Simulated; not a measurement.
# Emission and its phonon sideband, S = 46.6

A model of a colour centre with displaced harmonic modes; the modes are chosen for illustration and stand for no material. The left panel shows one vibration and how strongly an electronic transition excites it, the right one the spectrum that follows at 400 K. The transition without any vibration lies at 4.811 eV (dashed).

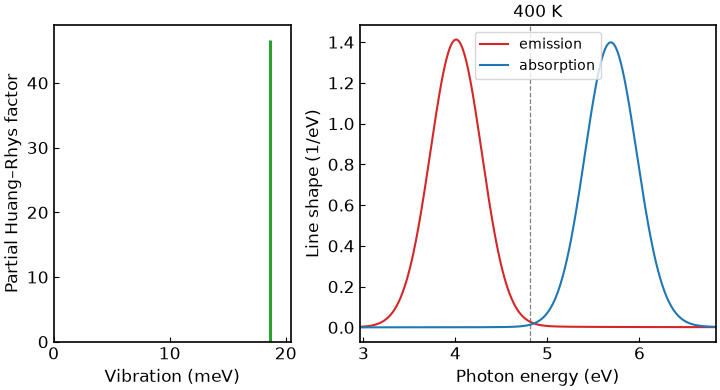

The Huang–Rhys factor is 46.60, the mean number of quanta that the transition leaves behind at low temperature, and the relaxation energy 0.87 eV. At absolute zero the zero-phonon line has a share exp(−46.60) = 5.8 × 10⁻²¹ of the line shape, before the factor of the photon energy that emission and absorption add, so the spectrum is all sideband. Emission peaks at 4.006 eV and absorption at 5.686 eV, on either side of the zero-phonon line.

Values given without a source come from calculations.

Measured cost: 0.79 s on 1 thread of Arm Neoverse N1, shared host (sum-sidebands (post-processing)).
